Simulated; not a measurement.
A series of calculations on TaH$_{3}$O$_{2}$ClF$_{3}$

**1. Relaxation**

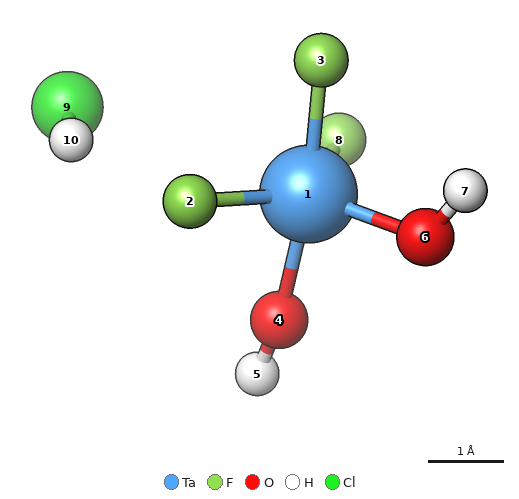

This is the input geometry for a relaxation of TaH₃O₂ClF₃. Style: ball-and-stick. Shown at a tilt.

The run was meant to prepare an end point of a later path (reaction) calculation, from a guessed geometry; whether the relaxed structure still is that end point isn't judged here.

Method: RKS PBE-D4/def2-SVP.

Input
```yaml
crystal:
  periodic: [false, false, false]
  atoms:
    - { symbol: Ta, position_ang: [-0.255033, 0.112564, 0.116351] }
    - { symbol: F, position_ang: [1.654236, 0.262037, 0.299436] }
    - { symbol: F, position_ang: [-0.308753, 0.32315, 2.018184] }
    - { symbol: O, position_ang: [-0.075897, -0.326386, -1.714745] }
    - { symbol: H, position_ang: [-0.008676, -0.783299, -2.567499] }
    - { symbol: O, position_ang: [-1.10419, 1.783981, -0.175475] }
    - { symbol: H, position_ang: [-1.390394, 2.346127, 0.570826] }
    - { symbol: F, position_ang: [-1.511566, -1.278041, 0.361397] }
    - { symbol: Cl, position_ang: [1.769558, -2.856923, 0.848624] }
    - { symbol: H, position_ang: [2.387014, -1.67001, 0.767202] }
basis:
  gaussian: { orbitals: def2-SVP }
hamiltonian:
  xc: pbe
  dispersion: d4
relax:
  f_tol: 0.03
  max_steps: 50
```

Launched with:
```bash
dft run input.yaml --threads 4 --pin off --max-ram 5120MiB --backend cpu --events-out ev --progress --plain --runs-dir out
```

Question: Predict the outcome.

Answer: The energy falls by 2.02 kcal/mol in 16 accepted moves (17 points after the start). Largest force component: 0.95 eV/Å at the start, 0.014 eV/Å at the end. The line search rejected the trial step at point 16 of the run, counted from 0. The atom that moves furthest after the best rigid fit is Cl9 (0.57 Å). Largest moves by element: Cl 0.57 Å, H 0.41 Å, F 0.31 Å, O 0.14 Å, Ta 0.07 Å. Among the contacts that change: Ta1–Cl9 3.668 → 3.047 Å, Ta1–H10 3.253 → 2.964 Å, Cl9–H10 1.340 → 1.310 Å, Ta1–F2 1.924 → 1.935 Å. New bonds form, among them: Ta1–Cl9 (3.67 → 3.05 Å). Bond angles that change, for instance: F2–Ta1–F8 134.8° → 147.7°, Ta1–O4–H5 165.3° → 152.9°, F3–Ta1–O4 171.9° → 162.7°.

Step by step:

```tsv
step	E − E(0), kcal/mol	largest force component, eV/Å	note
0	0.00	0.9540	
1	-0.76	0.4543	
2	-1.13	0.2716	
3	-1.43	0.2021	
4	-1.62	0.3204	
5	-1.68	0.2720	
6	-1.84	0.1902	
7	-1.89	0.0592	
8	-1.90	0.1735	
9	-1.94	0.0870	
10	-1.96	0.0841	
11	-1.98	0.1148	
12	-2.00	0.0618	
13	-2.01	0.0893	
14	-2.02	0.0833	
15	-2.02	0.0435	
16	-2.02	0.0589	rejected
17	-2.02	0.0140
```

Final geometry:

```xyz
10

Ta   -0.2153    0.0567    0.1363
F     1.6811    0.4243    0.2507
F    -0.1378    0.0651    2.0467
O    -0.0064   -0.4394   -1.6829
H     0.2370   -1.0606   -2.3850
O    -1.0536    1.7339   -0.0986
H    -1.3718    2.3179    0.6147
F    -1.6222   -1.2037    0.3469
Cl    1.3923   -2.4839    0.6324
H     2.2530   -1.4970    0.6630
```

The end point in the same view:

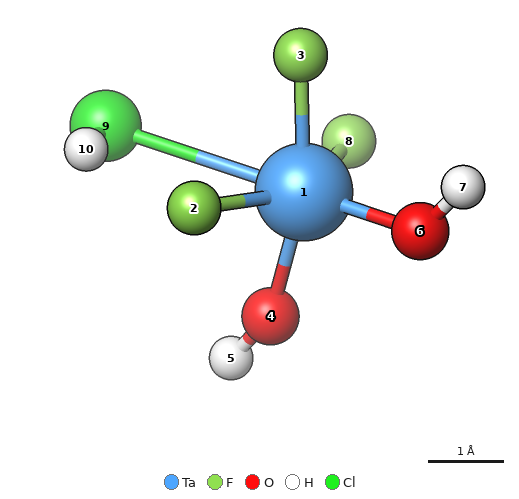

**2. Relaxation**

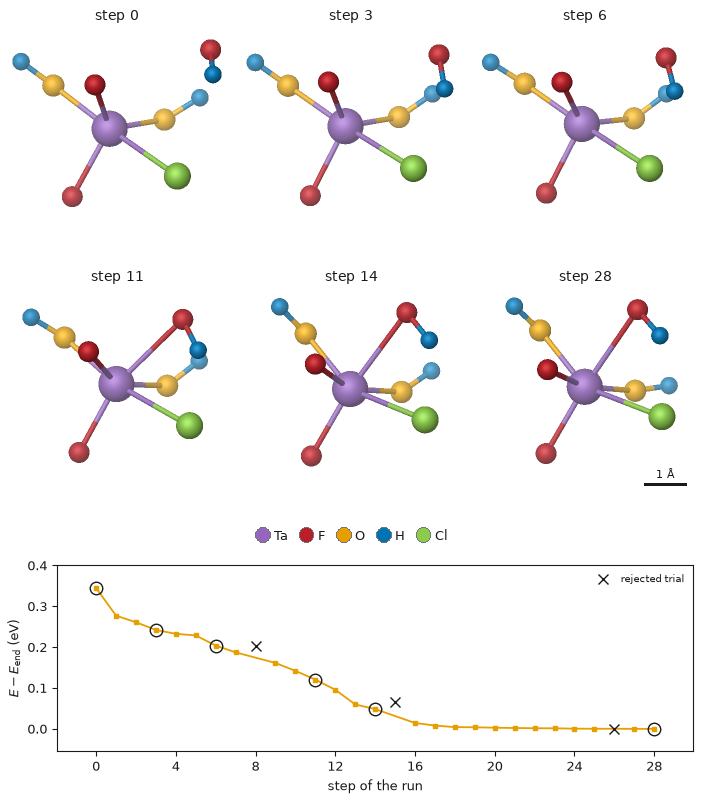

Frames of a relaxation of TaH$_{3}$O$_{2}$ClF$_{3}$, marked on the history of the run. Style: ball-and-stick. Shown at a tilt.

The run was meant to prepare an end point of a later path (reaction) calculation, from a guessed geometry; whether the relaxed structure still is that end point isn't judged here.

Theory: RKS PBE-D4/def2-SVP. Set-up: no spin polarisation; force threshold 0.03 eV/Å; at most 50 steps.

> Describe the path.

Over 25 accepted moves (28 points after the start) the energy falls by 0.345 eV. The largest force component goes from 0.9 to 0.022 eV/Å. The line search rejected the trial steps at points 8, 15, 26 of the run, counted from 0. The forces were under the threshold at step 21 (counted from 0), but the run went on from there. The largest move after the best rigid fit is that of an F atom, 0.99 Å. By element the largest moves are F 0.99 Å, H 0.92 Å, Cl 0.63 Å, O 0.59 Å, Ta 0.19 Å. Among the contacts that change: F–Ta 3.128 → 2.338 Å, Cl–H 2.575 → 1.954 Å, H–Ta 3.095 → 2.507 Å, F–H 0.930 → 0.988 Å. New bonds form, among them: F–Ta (3.13 → 2.34 Å). Among the angles between lasting bonds that change: F–Ta–O 130.0° → 165.4°, Ta–O–H 127.4° → 159.6°, F–Ta–F 120.7° → 95.6°. Cost: 49 s on 4 threads of Arm Neoverse V2, with other jobs on the host, peak memory 0.21 GiB. From step 0 to 3: an H atom moves most (0.37 Å), energy −0.103 eV. From step 3 to 6: an F atom moves most (0.18 Å), energy −0.038 eV. From step 6 to 11: an F atom moves most (0.37 Å), energy −0.083 eV. From step 11 to 14: an H atom moves most (0.47 Å), energy −0.072 eV. From step 14 to 28: an H atom moves most (0.36 Å), energy −0.049 eV.

Limits of the set-up: the start holds two separate molecules, 2.2 Å apart at their closest, whose relative position is a soft coordinate.

**3. Path**

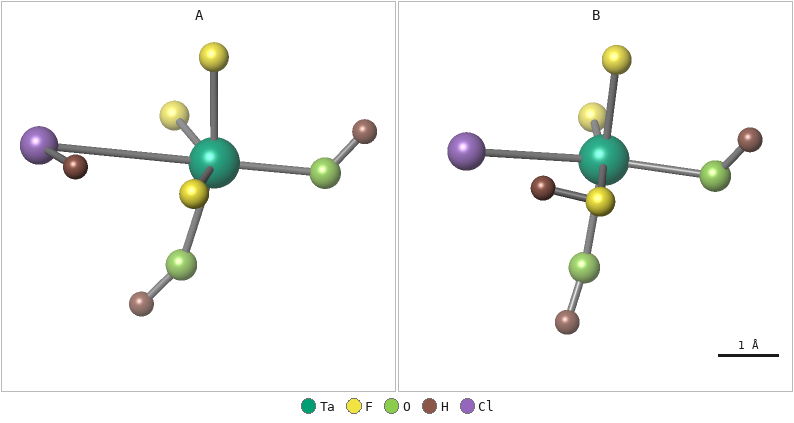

The two relaxed end points of a path for TaH3O2ClF3. A ball-and-stick model, seen at a tilt.

Level of theory: RKS PBE-D4/def2-SVP.

Run with 5 movable images; climbing image; force threshold 0.05 eV/Å; iteration limit 60.

Start:
```xyz
10

Ta   -0.2155    0.0562    0.1372
F     1.6807    0.4258    0.2491
F    -0.1351    0.0624    2.0474
O    -0.0088   -0.4375   -1.6830
H     0.2342   -1.0575   -2.3862
O    -1.0560    1.7327   -0.0944
H    -1.3738    2.3155    0.6200
F    -1.6206   -1.2060    0.3483
Cl    1.3957   -2.4831    0.6277
H     2.2554   -1.4953    0.6582
```

End:
```xyz
10

Ta   -0.3941   -0.4011    0.1957
F     1.8115    0.3740    0.2458
F    -0.2128   -0.0375    2.0645
O    -0.0959   -0.7005   -1.6434
H     0.3808   -0.8563   -2.4715
O    -0.7859    1.4472   -0.0515
H    -0.7502    2.1107    0.6629
F    -2.0685   -1.2251    0.3318
Cl    1.1805   -2.2575    0.6952
H     2.0910   -0.5406    0.4948
```

### What barrier does the band find between them, and by what path?

Forward barrier 0.203 eV, backward barrier 0.115 eV, with image 3 at the top; the reaction energy is +0.088 eV. A hydrogen atom shifts from one atom to another. Breaking: Cl9–H10 (1.31 → 1.53 at the top → 1.95 Å). Forming: F2–H10 (2.05 → 1.21 at the top → 0.99 Å). The band converged in 31 iterations. The largest component of the band force went from 21 to 0.046 eV/Å. The climbing image converged on the top of the path. Its vibrational analysis gives one imaginary mode (271i cm⁻¹), as a transition state must have.

Energies of the converged images:

```json
{"image": "0", "path (Å)": "0.00", "E (eV)": "0.000"}
{"image": "1", "path (Å)": "0.41", "E (eV)": "0.012"}
{"image": "2", "path (Å)": "0.83", "E (eV)": "0.074"}
{"image": "3", "path (Å)": "1.25", "E (eV)": "0.203"}
{"image": "4", "path (Å)": "1.61", "E (eV)": "0.134"}
{"image": "5", "path (Å)": "1.98", "E (eV)": "0.096"}
{"image": "6", "path (Å)": "2.35", "E (eV)": "0.088"}
```

The geometry at the top of the path:

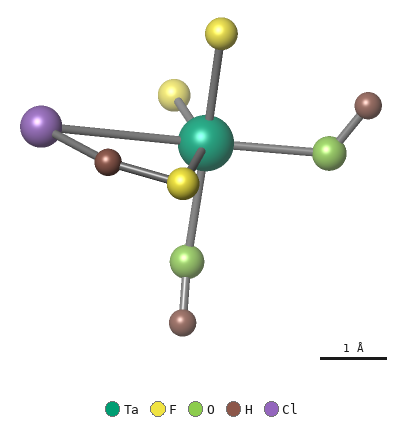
